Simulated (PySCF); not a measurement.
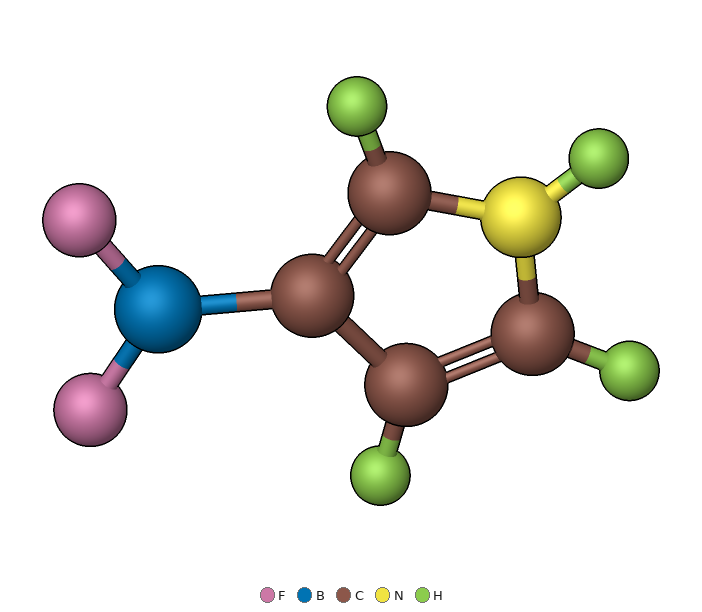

The picture shows a molecular structure as a ball-and-stick model. Double and triple bonds are drawn as two and three sticks.

The computed structure is the end point of a GFN2-xTB optimisation. No frequency run is at hand to confirm it as a minimum.

> What is the molecular formula?

C₄H₄BF₂N, 12 atoms: 4 carbon, 4 hydrogen, 1 boron, 2 fluorine and 1 nitrogen.

> Count the bonded pairs by element.

3 C–C, 3 C–H, 2 B–F, 2 C–N, 1 C–B, 1 N–H.

> Describe its rings.

Independent rings (smallest set): 1 of 5 members, 1 of them aromatic.

> What is the point group of this geometry?

Cs.

> What is its SMILES?

FB(F)c1cc[nH]c1

The parts below concern this one geometry. Atoms keep their numbers from picture to picture.

## Electronic properties

No frequency run is at hand to confirm it as a minimum. Level of theory: B3LYP/pcJ-1, gas phase (PySCF 2.14.0).

> Give the LUMO energy (Kohn–Sham orbital) at this level.

−0.52 eV.

> Give the dipole moment at this level.

4.62 D.

> Give the HOMO energy (Kohn–Sham orbital) at this level.

−6.50 eV.

## Spin–spin coupling

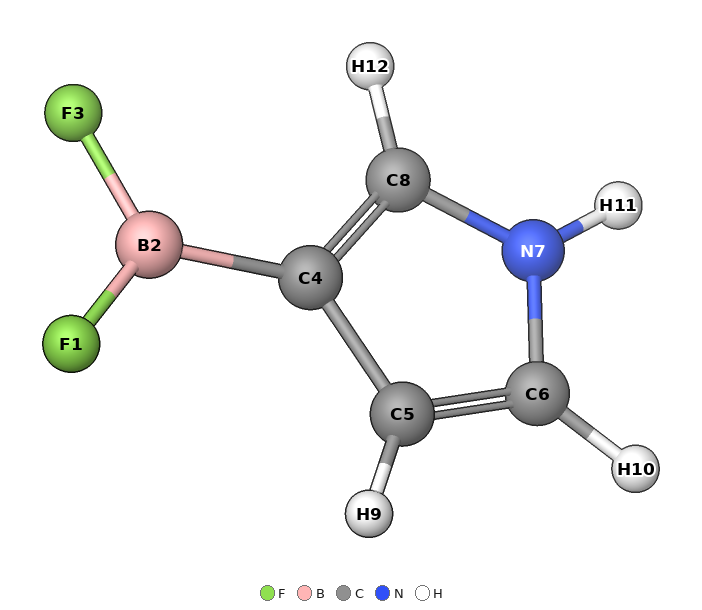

No frequency run is at hand to confirm it as a minimum. Properties computed with B3LYP/pcJ-1 indirect spin-spin coupling, non-relativistic, gas phase (PySCF 2.14.0). Isotopes: 11B, 13C, 19F, 1H, 15N.

Give the spin–spin coupling constants of these pairs, with the number of bonds between them: B2/C4, B2/C8, B2/C5, F3/C4, C5/N7, B2/H9, B2/C6, N7/H9.

```tsv
pair	bonds apart	J (Hz)
B2, C4	1	115.9
B2, C8	2	7.5
B2, C5	2	3.8
F3, C4	2	38.1
C5, N7	2	−4.8
B2, H9	3	2.4
B2, C6	3	5.1
N7, H9	3	−6.1
```

Density functionals are unreliable for couplings to fluorine, so those rows may be far off.

## Quadrupole coupling

No frequency run is at hand to confirm it as a minimum. Electric field gradients from the ground-state density, B3LYP/pcJ-1 (PySCF 2.14.0), non-relativistic apart from any core potentials.

Give the largest field-gradient component, the quadrupole coupling constant and the asymmetry for 11B at B2 (Q = 40.59 mb), 14N at N7 (Q = 20.44 mb), 2H at H9 (Q = 2.86 mb), 2H at H10 (Q = 2.86 mb).

```tsv
atom	V_zz (a.u.)	e²qQ/h (MHz)	η
B2	0.307	2.93	0.81
N7	−0.576	−2.77	0.18
H9	0.337	0.227	0.07
H10	0.334	0.225	0.12
```

The geometry is semi-empirical. Around B such bond lengths and angles can be off by a tenth of an ångström or more and by several degrees, and values that hang on the shape move with them.

Cost: the B3LYP/pcJ-1 indirect spin-spin coupling run behind this (12 atoms in its input) needed 1.8 min (wall time) on one thread (processor not recorded).
